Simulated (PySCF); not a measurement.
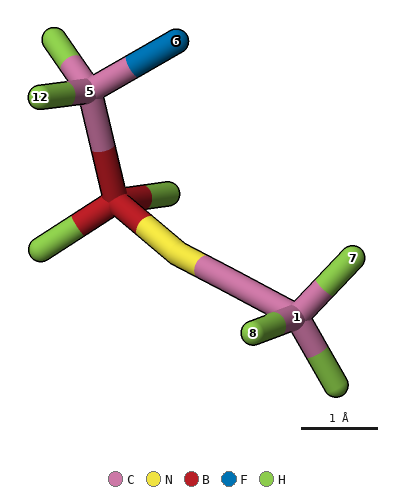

Figure 1. The structure (stick view, seen at a tilt; atoms are numbered from 1 in the order of the input).

# Run report: C₃H₇BFN, excited-state calculation

The run: excited-state calculation of C₃H₇BFN, SMILES CC#[N+][BH2-]CF. Method and program: TDDFT PBE0/def2-SVPD, vertical, gas phase, core orbitals frozen in the response (PySCF 2.14.0).

The geometry comes from this level: GFN2-xTB.

### Input file
```
{"job": {"kind": "uv", "xc": "PBE0", "basis": "def2-SVPD", "nstates": 6, "ntriplets": 2}, "charge": 0, "multiplicity": 1}
C      2.527867     0.430476    -0.590031
C      1.246035    -0.136117    -0.312245
N      0.219926    -0.600644    -0.088046
B     -1.184405    -1.009843     0.067861
C     -2.026226     0.400550     0.019566
F     -1.705040     1.173706    -1.096267
H      2.450037     1.080636    -1.461852
H      2.867224     1.016086     0.264482
H      3.249373    -0.360561    -0.794276
H     -1.421120    -1.721516    -0.854764
H     -1.295775    -1.538406     1.126762
H     -1.829922     1.046584     0.881865
H     -3.102361     0.219535    -0.042031
```

The first line tells a small driver script what to run in PySCF; the rest is the geometry in Å.

Machine: 1 CPU thread, shared host.

Command:
```bash
OMP_NUM_THREADS=1 python <driver script> task.json out
```

### Log
```
coarse grid: 10832 points
cycle   1  E = -297.2818457792  dE =  6.316e-01  |g| = 5.549e-01  |ddm| = 6.641e+00
cycle   2  E = -297.1245005627  dE =  1.573e-01  |g| = 1.034e+00  |ddm| = 2.158e+00
cycle   3  E = -297.3572591990  dE = -2.328e-01  |g| = 1.800e-01  |ddm| = 1.549e+00
cycle   4  E = -297.3629539111  dE = -5.695e-03  |g| = 7.080e-02  |ddm| = 2.249e-01
cycle   5  E = -297.3639033353  dE = -9.494e-04  |g| = 1.483e-02  |ddm| = 8.111e-02
cycle   6  E = -297.3639516166  dE = -4.828e-05  |g| = 3.341e-03  |ddm| = 2.449e-02
cycle   7  E = -297.3639538564  dE = -2.240e-06  |g| = 8.984e-04  |ddm| = 8.519e-03
final grid: 105032 points
cycle   8  E = -297.4030925751  dE = -2.961e-05  |g| = 7.670e-03  |ddm| = 7.835e-02
cycle   9  E = -297.4030861809  dE =  6.394e-06  |g| = 9.806e-03  |ddm| = 2.530e-02
cycle  10  E = -297.4031060755  dE = -1.989e-05  |g| = 1.792e-03  |ddm| = 1.047e-02
cycle  11  E = -297.4031067128  dE = -6.373e-07  |g| = 5.246e-04  |ddm| = 2.815e-03
cycle  12  E = -297.4031067671  dE = -5.429e-08  |g| = 1.625e-04  |ddm| = 6.531e-04
cycle  13  E = -297.4031067721  dE = -5.025e-09  |g| = 2.594e-05  |ddm| = 1.758e-04
cycle  14  E = -297.4031067722  dE = -1.403e-10  |g| = 8.311e-06  |ddm| = 5.854e-05
```

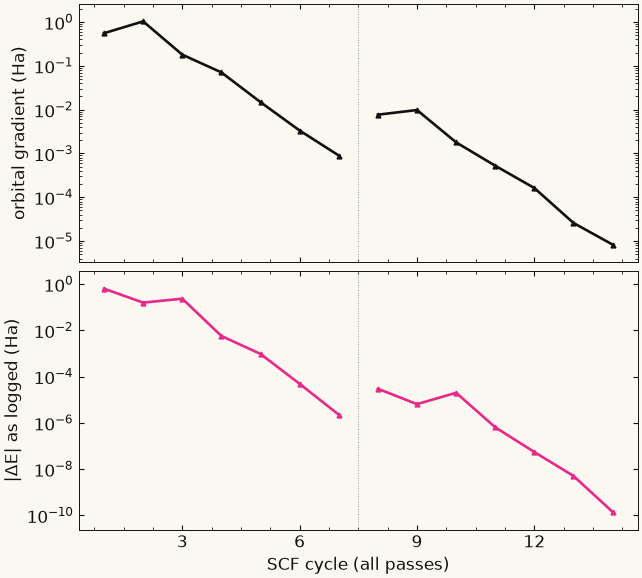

Figure 2. Convergence of the self-consistent field: orbital gradient and size of the energy change against the SCF cycle. The dotted line marks the change from a coarse to the final integration grid. The first 7 cycles use a coarse grid, the final grid takes over at cycle 8, and the field converges after 14 cycles in all.

```
converged SCF energy = -297.4031067722

Static polarisability (au): isotropic 65.521, principal 50.097 54.264 92.201

Singlet excitations
state   eV       nm        f      main configurations
  1   5.4650    226.9   0.00211   H->L+1 0.93
  2   5.6672    218.8   0.05370   H->L 0.72, H-1->L+1 0.20
  3   5.8129    213.3   0.01009   H-1->L 0.90
  4   6.3932    193.9   0.01043   H->L+2 0.94
  5   6.5913    188.1   0.36770   H-1->L+1 0.67, H->L 0.19
  6   6.8452    181.1   0.02094   H-1->L+2 0.96

Triplet excitations (Tamm-Dancoff, eV): 4.9405 5.2442
```

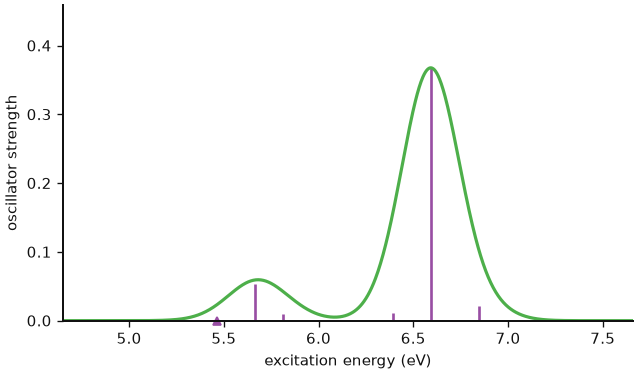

Figure 3. Computed excitations as sticks (degenerate states added up, dark ones marked on the axis), with a Gaussian envelope of 0.35 eV full width at half maximum, scaled to the tallest. Of the 6 states the lowest lies at 5.46 eV (f = 0.002); the strongest line is at 6.59 eV, or 188 nm (f = 0.368).

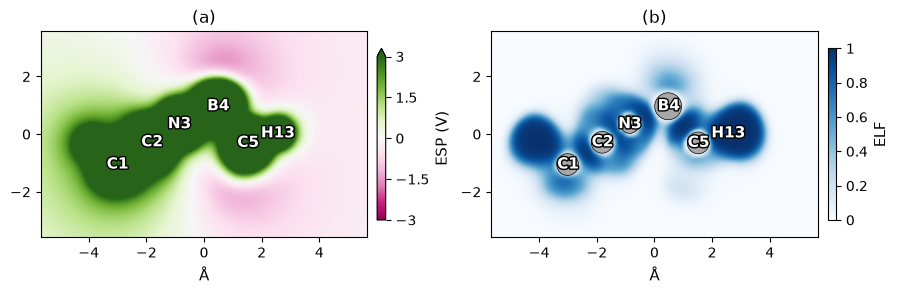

Figure 4. (a) electrostatic potential; (b) electron localisation function on the plane of atoms N3, B4 and C5. Grey discs, where drawn, cover atomic cores. C–N (1.15 Å): the ELF peaks at about 0.85 between the atoms (a double or triple bond). B–N (1.47 Å): the ELF peaks at about 0.95 between the atoms, which marks a polar covalent bond. C–B (1.64 Å): the ELF peaks at about 1 between the atoms, which marks a covalent bond.

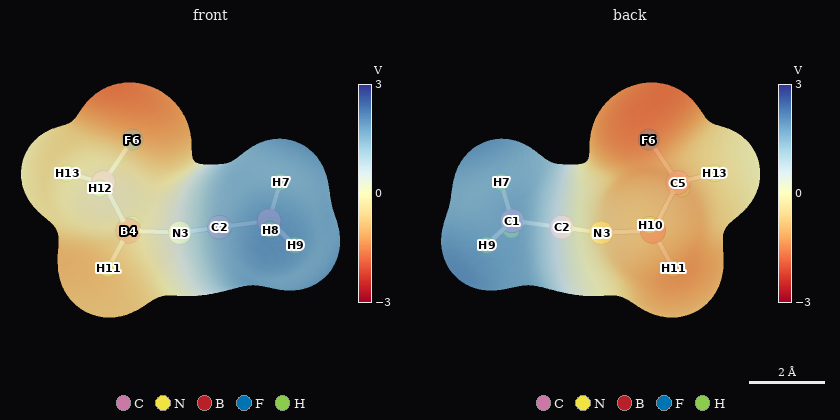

Figure 5. The molecular electrostatic potential painted on the density surface at 0.002 e/bohr³, seen at a tilt and from behind; the colour scale runs from red (negative) to blue (positive). A positive charge is drawn to the negative regions and a negative charge to the positive ones.

### Summary

```json
{"quantity": "outcome", "value": "converged"}
{"quantity": "total energy", "value": "−297.403107 hartree"}
{"quantity": "HOMO", "value": "−7.37 eV"}
{"quantity": "LUMO", "value": "−0.60 eV"}
{"quantity": "dipole moment", "value": "6.54 D"}
{"quantity": "mean polarisability", "value": "65.52 a.u."}
{"quantity": "lowest singlet excitation", "value": "5.46 eV"}
{"quantity": "wall time", "value": "21 s"}
{"quantity": "peak memory", "value": "0.77 GiB"}
```

Hardware used: one thread of Arm Neoverse V1. The machine was shared with other jobs.
